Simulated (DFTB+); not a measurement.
**CH3Cl2FSi: energy and gradient calculation**

CH3Cl2FSi, computed with GFN2-xTB, R-SCC, dispersion built in, COSMO solvent dichloromethane (DFTB+ 25.1).

The geometry comes from this level: GFN2-xTB.

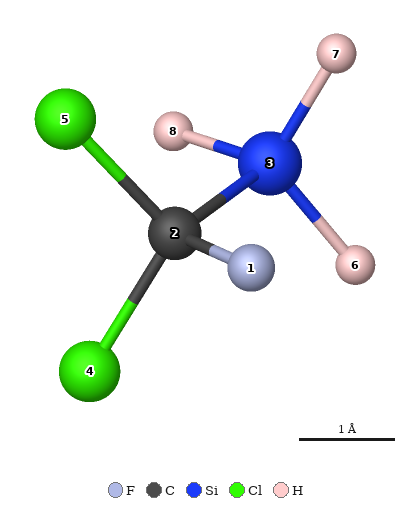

The input geometry (ball-and-stick view, seen at a tilt; atoms are numbered from 1 in the order of the input). Bond lengths as drawn: C–Cl 1.78 Å, C–F 1.36 Å, C–Si 1.94 Å and H–Si 1.46 Å.

### Results in brief

```json
{"quantity": "outcome", "value": "converged"}
{"quantity": "Mermin free energy", "value": "−19.236975 hartree"}
{"quantity": "solvation energy", "value": "−0.016732 hartree"}
{"quantity": "basis functions", "value": "38"}
{"quantity": "largest force", "value": "0.649 eV/Å"}
{"quantity": "HOMO", "value": "−11.56 eV"}
{"quantity": "LUMO", "value": "−6.30 eV"}
{"quantity": "dipole moment", "value": "5.05 D"}
{"quantity": "hardware", "value": "1 thread of AMD EPYC (Zen 3), 32 GiB of memory available, shared host"}
{"quantity": "peak memory", "value": "0.071 GiB"}
```

### Notes

Settings noted for this run: angular_grid.

### Input file (dftb_in.hsd)
```
# GFN2-XTB energy and gradient
Geometry = GenFormat {
  <<< "geo.gen"
}

Hamiltonian = xTB {
  Method = "GFN2-xTB"
  Charge = 0
  Solvation = Cosmo {
    Solvent = fromName {
      "dichloromethane"
    }
    RadiiScaling = {
      F = 1.1
      C = 1.1
      Si = 1.1
      Cl = 1.1
      H = 1.1
    }
    AngularGrid = 110
    FreeEnergyShift [kcal/mol] = 0.0
    Solver = DomainDecomposition {
      MaxMoment = 10
      Accuracy = 1e-08
    }
  }
}

Analysis = {
  PrintForces = Yes
}

Options = {
  WriteResultsTag = Yes
}

ParserOptions = {
  ParserVersion = 14
}
```

### File geo.gen
```
8 C
F C Si Cl H
   1  1     -0.618660      1.811410     -0.093910
   2  2     -0.395920      0.562360     -0.570750
   3  3      0.466350     -0.583190      0.742460
   4  4     -1.974720     -0.109970     -1.045140
   5  4      0.625580      0.725670     -2.019540
   6  5     -0.458490     -0.635170      1.869190
   7  5      1.722890      0.085730      1.061040
   8  5      0.632960     -1.856840      0.056650
```

Run as:
```bash
dftb+ > run.log
```

### Output
```
|  DFTB+ development version (commit: a23bfb2)

Reading input file 'dftb_in.hsd'
Parser version: 14

--------------------------------------------------------------------------------

Processed input in HSD format written to 'dftb_pin.hsd'

Starting initialization...
--------------------------------------------------------------------------------
OpenMP threads:              1
Chosen random seed:          289494683
Current stacksize:           unlimited
Mode:                        Static calculation
Self consistent charges:     Yes
SCC-tolerance:                 0.100000E-04
Max. scc iterations:                    100
Shell resolved Hubbard:      Yes
Spin polarisation:           No
Nr. of up electrons:            16.000000
Nr. of down electrons:          16.000000
Periodic boundaries:         No
Electronic solver:           Relatively robust
Mixer:                       Broyden mixer
Mixing parameter:                  0.200000
Nr. of chrg. vec. in memory:            100
Max. SCC-cycles:                        100
tblite library version:      0.3.0
-> parametrization:          GFN2-xTB
-> repulsion:                Yes
-> dispersion:               Yes
-> halogen bonding:          No
-> electrostatics:           Yes
   -> isotropic:             Yes
   -> anisotropic:           Yes
   -> third-order:           Yes
Electronic temperature:              0.950045E-03 H      0.258520E-01 eV
Initial charges:             Set automatically (system chrg:   0.000E+00)
Included shells:             F:  s, p
                             C:  s, p
                            Si:  s, p, d
                            Cl:  s, p, d
                             H:  s
Solvation:                   conductor like screening model
Dielectric constant:           7.000000E+00
Free energy shift:             0.000000E+00 H      0.000000E+00 eV
Grid points:                   8.800000E+02 total           110 per atom
Solver:                      domain decomposition
SASA model:                  No
Solvated fields rescaled:    Yes
Extra options:
                             Mulliken analysis
                             Force calculation
Force type                   original

--------------------------------------------------------------------------------

***  Geometry step: 0

 iSCC Total electronic   Diff electronic      SCC error
    1   -0.19122475E+02    0.00000000E+00    0.97553117E+00
    2   -0.19240576E+02   -0.19122475E+02    0.84367844E+00
    3   -0.19277116E+02   -0.11810116E+00    0.65906665E+00
    4   -0.19279418E+02   -0.36540610E-01    0.26988723E+00
    5   -0.19282087E+02   -0.23019541E-02    0.12925261E+00
    6   -0.19281606E+02   -0.26690845E-02    0.91455388E-01
    7   -0.19284291E+02    0.48124594E-03    0.48679142E-01
    8   -0.19284858E+02   -0.26847073E-02    0.22620924E-01
    9   -0.19285447E+02   -0.56728863E-03    0.86921902E-02
   10   -0.19285530E+02   -0.58890158E-03    0.16328781E-01
   11   -0.19285549E+02   -0.82887465E-04    0.26653365E-02
   12   -0.19285559E+02   -0.18537007E-04    0.16963018E-02
   13   -0.19285591E+02   -0.10199108E-04    0.11221731E-02
   14   -0.19285579E+02   -0.32415148E-04    0.85966855E-03
   15   -0.19285581E+02    0.12021149E-04    0.70603965E-03
   16   -0.19285584E+02   -0.15299703E-05    0.17638605E-03
   17   -0.19285584E+02   -0.34101718E-05    0.12272685E-04
   18   -0.19285583E+02    0.56733553E-06    0.19932986E-04
   19   -0.19285584E+02    0.72170028E-07    0.67162972E-05

Total Energy:                      -19.2369753564 H         -523.4647 eV
Extrapolated to 0K:                -19.2369753564 H         -523.4647 eV
Total Mermin free energy:          -19.2369753564 H         -523.4647 eV
Force related energy:              -19.2369753564 H         -523.4647 eV

Cavity information written to dftbp.cosmo

--------------------------------------------------------------------------------
--------------------------------------------------------------------------------
SCC                                    +       0.33 ( 96.0%)       0.35 ( 96.1%)
--------------------------------------------------------------------------------
Missing                                +       0.01 (  4.0%)       0.01 (  3.9%)
Total                                  =       0.34 (100.0%)       0.36 (100.0%)
--------------------------------------------------------------------------------
```

### File detailed.out
```
Fermi distribution function

Calculation with static geometry

********************************************************************************
 iSCC Total electronic   Diff electronic      SCC error
   19   -0.19285584E+02    0.72170028E-07    0.67162972E-05
********************************************************************************

 Total charge:    -0.00000000

 Atomic gross charges (e)
 Atom           Charge
    1      -0.24883673
    2       0.18308782
    3       0.48519665
    4      -0.20551441
    5      -0.20524728
    6      -0.00244704
    7      -0.00229990
    8      -0.00393912

Nr. of electrons (up):     32.00000000
Atom populations (up)
 Atom       Population
    1       7.24883673
    2       3.81691218
    3       3.51480335
    4       7.20551441
    5       7.20524728
    6       1.00244704
    7       1.00229990
    8       1.00393912

l-shell populations (up)
 Atom Sh.   l       Population
    1   1   0       1.80176034
    1   2   1       5.44707638
    2   1   0       1.18009592
    2   2   1       2.63681626
    3   1   0       1.43191786
    3   2   1       1.89587276
    3   3   2       0.18701273
    4   1   0       1.97829964
    4   2   1       5.21688874
    4   3   2       0.01032604
    5   1   0       1.97826701
    5   2   1       5.21667288
    5   3   2       0.01030739
    6   1   0       1.00244704
    7   1   0       1.00229990
    8   1   0       1.00393912

Orbital populations (up)
 Atom Sh.   l   m       Population  Label
    1   1   0   0       1.80176034  s
    1   2   1  -1       1.59626709  p_y
    1   2   1   0       1.90636293  p_z
    1   2   1   1       1.94444636  p_x
    2   1   0   0       1.18009592  s
    2   2   1  -1       0.85384507  p_y
    2   2   1   0       0.93082350  p_z
    2   2   1   1       0.85214769  p_x
    3   1   0   0       1.43191786  s
    3   2   1  -1       0.63193592  p_y
    3   2   1   0       0.59655812  p_z
    3   2   1   1       0.66737873  p_x
    3   3   2  -2       0.02051966  d_xy
    3   3   2  -1       0.05823688  d_yz
    3   3   2   0       0.02949004  d_z2
    3   3   2   1       0.04866251  d_xz
    3   3   2   2       0.03010364  d_x2-y2
    4   1   0   0       1.97829964  s
    4   2   1  -1       1.86973272  p_y
    4   2   1   0       1.92929700  p_z
    4   2   1   1       1.41785902  p_x
    4   3   2  -2       0.00108831  d_xy
    4   3   2  -1       0.00349794  d_yz
    4   3   2   0       0.00068615  d_z2
    4   3   2   1       0.00419144  d_xz
    4   3   2   2       0.00086220  d_x2-y2
    5   1   0   0       1.97826701  s
    5   2   1  -1       1.97186063  p_y
    5   2   1   0       1.52190362  p_z
    5   2   1   1       1.72290863  p_x
    5   3   2  -2       0.00427694  d_xy
    5   3   2  -1       0.00353983  d_yz
    5   3   2   0       0.00117572  d_z2
    5   3   2   1       0.00062486  d_xz
    5   3   2   2       0.00069005  d_x2-y2
    6   1   0   0       1.00244704  s
    7   1   0   0       1.00229990  s
    8   1   0   0       1.00393912  s

Fermi level:                        -0.3282404888 H           -8.9319 eV
Band energy:                       -19.7153983562 H         -536.4833 eV
TS:                                  0.0000000000 H            0.0000 eV
Band free energy (E-TS):           -19.7153983562 H         -536.4833 eV
Extrapolated E(0K):                -19.7153983562 H         -536.4833 eV
Input / Output electrons (q):     32.0000000000     32.0000000000

Energy H0:                         -19.3002597705 H         -525.1868 eV
Energy SCC:                          0.0314078376 H            0.8547 eV
Solvation energy:                   -0.0167316568 H           -0.4553 eV
Total Electronic energy:           -19.2855835897 H         -524.7874 eV
Repulsive energy:                    0.0547390123 H            1.4895 eV
Total energy:                      -19.2369753564 H         -523.4647 eV
Extrapolated to 0:                 -19.2369753564 H         -523.4647 eV
Total Mermin free energy:          -19.2369753564 H         -523.4647 eV
Force related energy:              -19.2369753564 H         -523.4647 eV

Non-constrained calculation

SCC converged

Total Forces
    1     -0.002452828061      0.006998364106     -0.000267467583
    2      0.001614190915     -0.006119474208     -0.000972525223
    3      0.005603834698     -0.007527385198      0.008427824732
    4     -0.001561132360      0.001610368549     -0.001781542468
    5     -0.000896526636      0.001859599945     -0.002080935505
    6     -0.001140687063      0.001135628800     -0.000988979062
    7     -0.000547687684      0.001299746954     -0.001134127798
    8     -0.000619163809      0.000743151051     -0.001202247094

Maximal derivative component:        0.842782E-02 au

Dipole moment:    0.87857330   -1.25571287    1.26484883 au
Dipole moment:    2.23311076   -3.19170401    3.21492531 Debye
```

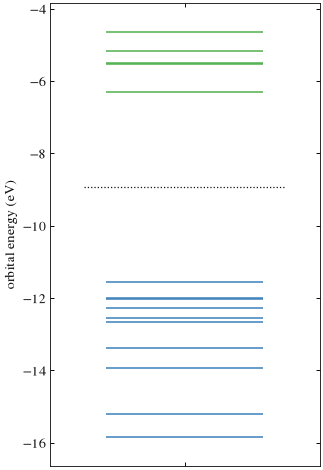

Orbital energies near the frontier; the dotted line parts filled from empty levels, and levels within 0.02 eV of each other stand side by side. Highest filled −11.56 eV, lowest empty −6.30 eV, 5.26 eV apart.

Timing: the DFTB+ run behind this (8 atoms in its input) took 0.42 s (wall time) on one thread of AMD EPYC 7R43 (Zen 3). The machine was shared, so the time is rough.
